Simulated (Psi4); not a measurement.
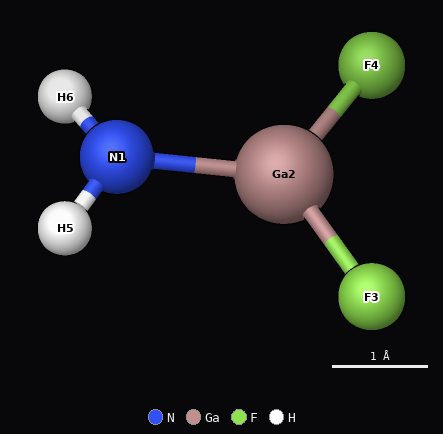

Fig. 1: The structure (ball-and-stick view, seen at a tilt; atoms are numbered from 1 in the order of the input). Sticks mark near contacts.

**Run report: GaNH2F2, excited-state calculation (part 1 of 2)**

The run: excited-state calculation of GaNH2F2. Method and program: TDDFT (PBE0)/cc-pVQZ, RKS (Psi4 1.11).

The geometry comes from this level: PBE0-D4/def2-TZVP.

Input (f2gah2n.inp):
```python
memory 1600 MB

molecule m {
  0 1
  N     -0.56219352     1.82112907    -0.32635570
  Ga     0.53706016    -1.35172110     0.07936850
  F      3.18418852    -2.08172230     1.88537975
  F     -0.86039230    -3.90738671    -1.44261692
  H      0.04743213     3.22160510     0.80445641
  H     -2.26672649     2.17715347    -1.08734841
  units bohr
  symmetry c1
}

set basis cc-pVQZ
set puream true
set scf_type df
set dft_radial_points 99
set dft_spherical_points 590
set save_jk true
set df_basis_scf def2-universal-jkfit

from psi4.driver.procrouting.response.scf_response import tdscf_excitations
e, wfn = energy('pbe0', return_wfn=True)
states = tdscf_excitations(wfn, states=4, tda=False)
print_variables()
```

Run on 1 thread of Intel Xeon @ 2.50GHz (Skylake/Cascade Lake), 12 GiB of memory available, shared host.

Launched with:
```bash
psi4 f2gah2n.inp f2gah2n.out -n 1
```

Output:
```
Psi4 1.11 release

   => Loading Basis Set <=

    Name: CC-PVQZ
    Role: ORBITAL
    Keyword: BASIS

         ---------------------------------------------------------
                                   SCF
                              RKS Reference
                        1 Threads,   1525 MiB Core
         ---------------------------------------------------------

  ==> Geometry <==

    Molecular point group: c1
    Full point group: C1

    Geometry (in Bohr), charge = 0, multiplicity = 1:

       Center              X                  Y                   Z               Mass
    ------------   -----------------  -----------------  -----------------  -----------------
         N           -1.140165385076     3.252784105160    -0.399782871111    14.003074004430
         GA          -0.040911705076     0.079933935160     0.005941328889    68.925573500000
         F            2.606216654924    -0.650067264840     1.811952578889    18.998403162730
         F           -1.438364165076    -2.475731674840    -1.516044091111    18.998403162730
         H           -0.530539735076     4.653260135160     0.731029238889     1.007825032230
         H           -2.844698355076     3.608808505160    -1.160775581111     1.007825032230

  Running in c1 symmetry.

  Rotational constants: A =      0.20229  B =      0.19051  C =      0.09820 [cm^-1]
  Rotational constants: A =   6064.50527  B =   5711.32640  C =   2943.94755 [MHz]
  Nuclear repulsion =  296.371046466717985

  Charge       = 0
  Multiplicity = 1
  Electrons    = 58
  Nalpha       = 29
  Nbeta        = 29

  ==> Algorithm <==

  SCF Algorithm Type is DF.
  DIIS enabled.
  MOM disabled.
  Fractional occupation disabled.
  Guess Type is SAD.
  Energy threshold   = 1.00e-06
  Density threshold  = 1.00e-06
  Integral threshold = 1.00e-12

  ==> Primary Basis <==

  Basis Set: CC-PVQZ
    Blend: CC-PVQZ
    Number of shells: 85
    Number of basis functions: 293
    Number of Cartesian functions: 364
    Spherical Harmonics?: true
    Max angular momentum: 4

  ==> DFT Potential <==

   => LibXC <=

    Version 7.1.2

   => Composite Functional: PBE0 <=

    PBE0 Hyb-GGA Exchange-Correlation Functional

    Deriv               =              1
    GGA                 =           TRUE
    Meta                =          FALSE

    Exchange Hybrid     =           TRUE
    MP2 Hybrid          =          FALSE

   => Exchange Functionals <=

    0.7500   Perdew, Burke & Ernzerhof

   => Exact (HF) Exchange <=

    0.2500               HF

   => Correlation Functionals <=

    1.0000   Perdew, Burke & Ernzerhof

   => LibXC Density Thresholds  <==

    XC_HYB_GGA_XC_PBEH:  1.00E-15

   => Molecular Quadrature <=

    Radial Scheme          =       TREUTLER
    Pruning Scheme         =           NONE
    Nuclear Scheme         =       TREUTLER

    Blocking Scheme        =         OCTREE
    BS radius alpha        =              1
    Pruning alpha          =              1
    Radial Points          =             99
    Spherical Points       =            590
    Total Points           =         337432
    Total Blocks           =           2456
    Max Points             =            256
    Max Functions          =            265
    Weights Tolerance      =       1.00E-15

   => Loading Basis Set <=

    Name: DEF2-UNIVERSAL-JKFIT
    Role: JKFIT
    Keyword: DF_BASIS_SCF

  ==> Integral Setup <==

  DFHelper Memory: AOs need 0.328 GiB; user supplied 0.328 GiB.
  SCF_SUBTYPE=INCORE selected. In-core MEM_DF algorithm will be used.
  Using in-core AOs.

  ==> MemDFJK: Density-Fitted J/K Matrices <==

    J tasked:                   Yes
    K tasked:                   Yes
    wK tasked:                   No
    Memory [MiB]:               335
    Algorithm:                 Core
    Schwarz Cutoff:           1E-12
    Mask sparsity (%):      10.7677
    Fitting Condition:        1E-10

   => Auxiliary Basis Set <=

  Basis Set: DEF2-UNIVERSAL-JKFIT
    Blend: DEF2-UNIVERSAL-JKFIT
    Number of shells: 147
    Number of basis functions: 533
    Number of Cartesian functions: 690
    Spherical Harmonics?: true
    Max angular momentum: 5

  Cached 33.3% of DFT collocation blocks in 0.606 [GiB].

  Minimum eigenvalue in the overlap matrix is 9.9881061872E-05.
  Reciprocal condition number of the overlap matrix is 1.3363551814E-05.
    Using symmetric orthogonalization.

  ==> Pre-Iterations <==

  SCF Guess: Superposition of Atomic Densities via on-the-fly atomic UHF (no occupation information).

   -------------------------
    Irrep   Nso     Nmo
   -------------------------
     A        293     293
   -------------------------
    Total     293     293
   -------------------------

  ==> Iterations <==

                           Total Energy        Delta E     RMS |[F,P]|

   @DF-RKS iter SAD: -2176.51718514906815   -2.17652e+03   0.00000e+00
   @DF-RKS iter   1: -2178.63125125504348   -2.11407e+00   9.23607e-03 DIIS/ADIIS
   @DF-RKS iter   2: -2133.34442825453152    4.52868e+01   3.47334e-02 DIIS/ADIIS
   @DF-RKS iter   3: -2180.04273205446725   -4.66983e+01   2.60046e-03 DIIS/ADIIS
   @DF-RKS iter   4: -2180.09562255688616   -5.28905e-02   2.23240e-03 DIIS/ADIIS
   @DF-RKS iter   5: -2180.26270593767731   -1.67083e-01   2.60748e-04 DIIS/ADIIS
   @DF-RKS iter   6: -2180.26475582589956   -2.04989e-03   1.36890e-04 DIIS/ADIIS
   @DF-RKS iter   7: -2180.26516640475029   -4.10579e-04   5.15594e-05 DIIS
   @DF-RKS iter   8: -2180.26522986246528   -6.34577e-05   7.05115e-06 DIIS
   @DF-RKS iter   9: -2180.26523113373241   -1.27127e-06   7.09935e-07 DIIS
   @DF-RKS iter  10: -2180.26523114938027   -1.56479e-08   1.49804e-07 DIIS
  Energy and wave function converged.

  ==> Post-Iterations <==

   Electrons on quadrature grid:
      Ntotal   =   57.9999973472 ; deviation = -2.653e-06

    Orbital Energies [Eh]
    ---------------------

    Doubly Occupied:

       1A   -372.932217     2A    -46.074711     3A    -40.790870
       4A    -40.785463     5A    -40.784631     6A    -24.731390
       7A    -24.731386     8A    -14.394048     9A     -5.594595
      10A     -3.868961    11A     -3.858194    12A     -3.856182
      13A     -1.178279    14A     -1.173217    15A     -0.922606
      16A     -0.893875    17A     -0.892248    18A     -0.890192
      19A     -0.880787    20A     -0.854281    21A     -0.527231
      22A     -0.517799    23A     -0.449409    24A     -0.442031
      25A     -0.425273    26A     -0.408512    27A     -0.402829
      28A     -0.399756    29A     -0.307334

    Virtual:

      30A     -0.047519    31A     -0.003502    32A      0.029741
      33A      0.040428    34A      0.088796    35A      0.089749
      36A      0.101616    37A      0.122572    38A      0.160940
      39A      0.169769    40A      0.176554    41A      0.190111
      42A      0.220208    43A      0.252005    44A      0.276474
      45A      0.300483    46A      0.382319    47A      0.388144
      48A      0.409580    49A      0.414271    50A      0.489280
      51A      0.493935    52A      0.509897    53A      0.514210
      54A      0.528581    55A      0.549987    56A      0.560604
      57A      0.569599    58A      0.581669    59A      0.593726
      60A      0.634563    61A      0.639912    62A      0.650983
      63A      0.670387    64A      0.689835    65A      0.707699
      66A      0.742984    67A      0.757851    68A      0.762122
      69A      0.774713    70A      0.833844    71A      0.850760
      72A      0.904019    73A      0.945005    74A      0.951778
      75A      0.966160    76A      1.001434    77A      1.025329
      78A      1.071681    79A      1.101319    80A      1.162718
      81A      1.176962    82A      1.279088    83A      1.310494
      84A      1.336290    85A      1.363500    86A      1.377012
      87A      1.456933    88A      1.501590    89A      1.552739
      90A      1.570704    91A      1.613396    92A      1.663480
      93A      1.679541    94A      1.692547    95A      1.697638
      96A      1.734049    97A      1.757287    98A      1.764531
      99A      1.768208   100A      1.778057   101A      1.788644
     102A      1.823626   103A      1.851309   104A      1.886243
     105A      1.891770   106A      1.915153   107A      1.945558
     108A      1.993512   109A      2.035175   110A      2.039602
     111A      2.115411   112A      2.118470   113A      2.139749
     114A      2.171658   115A      2.175754   116A      2.211043
     117A      2.317651   118A      2.319397   119A      2.334943
     120A      2.356178   121A      2.361169   122A      2.387350
     123A      2.395309   124A      2.413048   125A      2.427210
     126A      2.428511   127A      2.457720   128A      2.614225
     129A      2.625518   130A      2.679824   131A      2.753510
     132A      2.797126   133A      2.871404   134A      2.872481
     135A      2.937833   136A      2.976147   137A      3.036957
     138A      3.038209   139A      3.125242   140A      3.138340
     141A      3.182753   142A      3.214478   143A      3.274359
     144A      3.302331   145A      3.383648   146A      3.459621
     147A      3.553304   148A      3.588365   149A      3.654258
     150A      3.661479   151A      3.819505   152A      3.879884
     153A      3.987573   154A      4.053325   155A      4.080783
     156A      4.196288   157A      4.216176   158A      4.216894
     159A      4.233252   160A      4.297231   161A      4.359359
     162A      4.397430   163A      4.471752   164A      4.485287
     165A      4.562593   166A      4.567736   167A      4.620357
     168A      4.623837   169A      4.688294   170A      4.700113
     171A      4.797565   172A      5.040166   173A      5.052194
     174A      5.135983   175A      5.142637   176A      5.161709
     177A      5.234236   178A      5.588449   179A      5.595786
     180A      5.612269   181A      5.636081   182A      5.690205
     183A      5.779750   184A      5.794935   185A      5.808733
     186A      5.880979   187A      5.910366   188A      5.967024
     189A      6.141570   190A      6.323289   191A      6.418396
     192A      6.466730   193A      6.631603   194A      6.774327
     195A      6.884334   196A      6.956122   197A      7.037634
     198A      7.129254   199A      7.138404   200A      7.252929
     201A      7.309585   202A      7.416241   203A      7.474534
     204A      7.553317   205A      7.569693   206A      7.771323
     207A      7.786833   208A      7.820860   209A      7.899332
     210A      7.968233   211A      7.985716   212A      8.001936
     213A      8.053891   214A      8.143420   215A      8.177425
     216A      8.197196   217A      8.225263   218A      8.447585
     219A      8.470157   220A      8.538360   221A      8.606834
     222A      8.691576   223A      8.696899   224A      8.922769
     225A      8.992339   226A      9.113845   227A      9.231521
     228A      9.333055   229A      9.437587   230A      9.626928
     231A      9.697973   232A      9.713897   233A     10.133980
     234A     10.162378   235A     11.411554   236A     11.439508
     237A     11.440283   238A     11.440740   239A     11.445316
     240A     11.447508   241A     11.451506   242A     11.451512
     243A     11.451766   244A     11.452595   245A     11.453314
```

The Psi4 run behind this (6 atoms in its input) took 5.5 min of wall time on one thread of Intel Xeon Platinum 8259CL (Skylake/Cascade Lake). The machine was shared, so the time is rough.
